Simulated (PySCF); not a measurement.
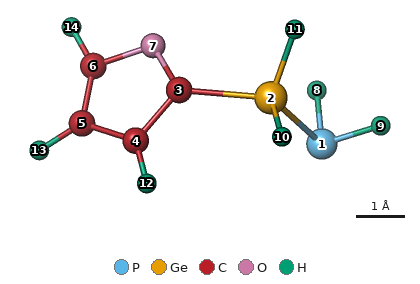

The input geometry (ball-and-stick view, seen at a tilt; atoms are numbered from 1 in the order of the input). Sticks mark near contacts. Bond lengths as drawn: C–C 1.33 to 1.41 Å, C–Ge 1.95 Å, C–H 1.06 to 1.10 Å, C–O 1.36 to 1.37 Å, Ge–H 1.56 to 1.57 Å, Ge–P 2.44 Å and H–P 1.34 to 1.38 Å.

Run report: C4H7GeOP, NMR shielding calculation

C4H7GeOP, SMILES [PH2][GeH2][c]1ccco1, computed with GIAO PBE0/pcSseg-1 NMR shielding, non-relativistic, gas phase (PySCF 2.14.0).

The geometry comes from this level: GFN2-xTB, MD frame at 1000 fs, 300 K. It belongs to a series of runs on one base structure; here: MD frame at 1000 fs, 300 K. Figures and captions count atoms from 1; the log counts them from 0 in places.

**The program's output**
```
coarse grid: 57032 points
cycle   1  E = -2649.1706262586  dE =  3.187e-01  |g| = 9.380e-01  |ddm| = 3.604e+00
cycle   2  E = -2649.1243320459  dE =  4.629e-02  |g| = 1.027e+00  |ddm| = 1.073e+00
cycle   3  E = -2649.2455758575  dE = -1.212e-01  |g| = 1.523e-01  |ddm| = 6.888e-01
cycle   4  E = -2649.2488262045  dE = -3.250e-03  |g| = 7.462e-02  |ddm| = 1.253e-01
cycle   5  E = -2649.2497230332  dE = -8.968e-04  |g| = 1.477e-02  |ddm| = 5.541e-02
cycle   6  E = -2649.2497726592  dE = -4.963e-05  |g| = 6.039e-03  |ddm| = 1.957e-02
cycle   7  E = -2649.2497812813  dE = -8.622e-06  |g| = 1.435e-03  |ddm| = 5.712e-03
final grid: 118608 points
cycle   8  E = -2649.2497976562  dE =  1.023e-06  |g| = 2.497e-03  |ddm| = 3.576e-03
cycle   9  E = -2649.2497935643  dE =  4.092e-06  |g| = 4.742e-03  |ddm| = 6.022e-03
cycle  10  E = -2649.2497992138  dE = -5.650e-06  |g| = 3.347e-04  |ddm| = 4.033e-03
cycle  11  E = -2649.2497992434  dE = -2.961e-08  |g| = 6.619e-05  |ddm| = 3.739e-04
cycle  12  E = -2649.2497992442  dE = -7.958e-10  |g| = 1.721e-05  |ddm| = 6.893e-05
```

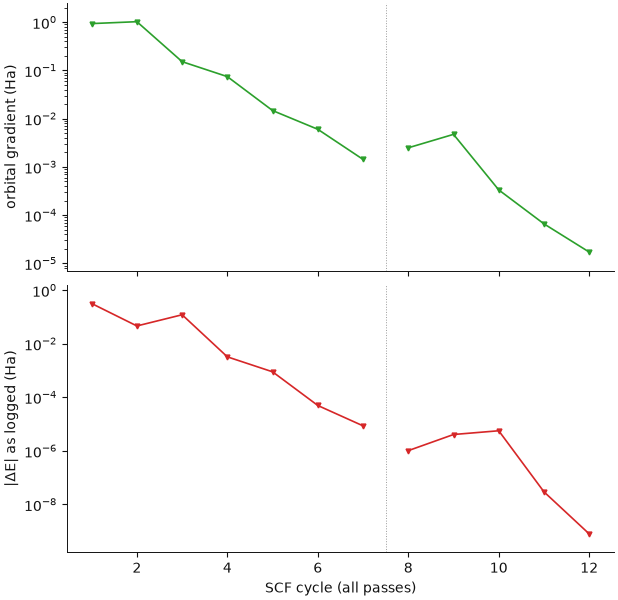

Convergence of the self-consistent field: orbital gradient and size of the energy change against the SCF cycle. The dotted line marks the change from a coarse to the final integration grid. The first 7 cycles use a coarse grid, the final grid takes over at cycle 8, and the field converges after 12 cycles in all.

```
converged SCF energy = -2649.2497992442

GIAO shielding tensors (ppm)
atom      isotropic    diamagn.    paramagn.     s11        s22        s33       span
  0 P      592.401     965.367    -372.966    534.761    596.781    645.661    110.901
  1 Ge    1507.081    2755.496   -1248.415   1429.019   1521.877   1570.347    141.328
  2 C       19.153     260.212    -241.059    -66.390     15.858    107.991    174.381
  3 C       47.698     255.867    -208.168    -64.786     59.820    148.062    212.848
  4 C       75.613     255.004    -179.391     -4.685     65.577    165.945    170.630
  5 C       29.283     254.170    -224.887    -40.061     24.912    102.998    143.059
  6 O      -14.994     400.784    -415.777   -160.803   -124.588    240.411    401.214
  7 H       31.036      29.665       1.372     24.978     28.944     39.186     14.208
  8 H       30.559      27.902       2.657     24.924     27.196     39.557     14.632
  9 H       26.025      27.932      -1.907     19.894     21.874     36.307     16.413
 10 H       25.827      27.694      -1.867     19.568     21.400     36.514     16.946
 11 H       24.403      34.425     -10.022     21.245     22.898     29.066      7.821
 12 H       24.606      29.893      -5.287     22.236     24.510     27.071      4.836
 13 H       23.498      30.343      -6.846     19.719     23.154     27.620      7.901
```

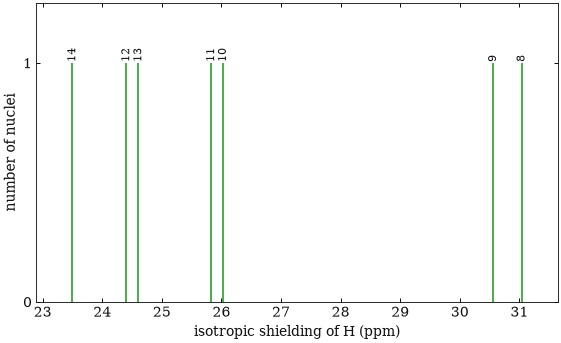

Isotropic shieldings of the hydrogen nuclei in this fixed geometry, labelled by atom number; shielding grows to the right, so chemical shift grows to the left. The least shielded is H14 (23.5 ppm), the most shielded H8 (31.0 ppm).

This output came from the following input.

**The input**
```
{"job": {"kind": "nmr", "xc": "PBE0", "basis": "pcSseg-1", "pop": false}, "charge": 0, "multiplicity": 1}
P      3.382100     0.781400     0.343900
Ge     1.984100    -1.210100     0.118800
C      0.083500    -0.901400     0.425900
C     -0.795400    -0.271100    -0.482300
C     -1.816400     0.317500     0.297500
C     -1.553600     0.024500     1.570900
O     -0.377500    -0.671000     1.681900
H      3.336200     0.760400     1.685500
H      4.522700     0.008400     0.349000
H      2.048200    -1.870700    -1.308700
H      2.373900    -2.351800     1.112500
H     -0.599600    -0.206800    -1.518200
H     -2.638000     1.005300     0.029200
H     -1.961900     0.081400     2.578100
```

The first line tells a small driver script what to run in PySCF; the rest is the geometry in Å.

Command:
```bash
OMP_NUM_THREADS=1 python <driver script> task.json out
```

**Key numbers**

| quantity | value |
| --- | --- |
| outcome | converged |
| total energy | −2649.249799 hartree |
| HOMO | −6.68 eV |
| LUMO | −0.94 eV |
| dipole moment | 0.60 D |
| isotropic shielding, P | 592.4 ppm |
| isotropic shielding, Ge | 1507.1 ppm |
| isotropic shielding, C | 19.2 to 75.6 ppm |
| isotropic shielding, O | −15.0 ppm |
| isotropic shielding, H | 23.5 to 31.0 ppm |
| hardware | 1 CPU thread, shared host |
| wall time | 47 s |
| peak memory | 0.92 GiB |

Spin–orbit coupling is left out, which matters for the heavy atoms.

Hardware: one thread of AMD EPYC. The machine was shared with other jobs.
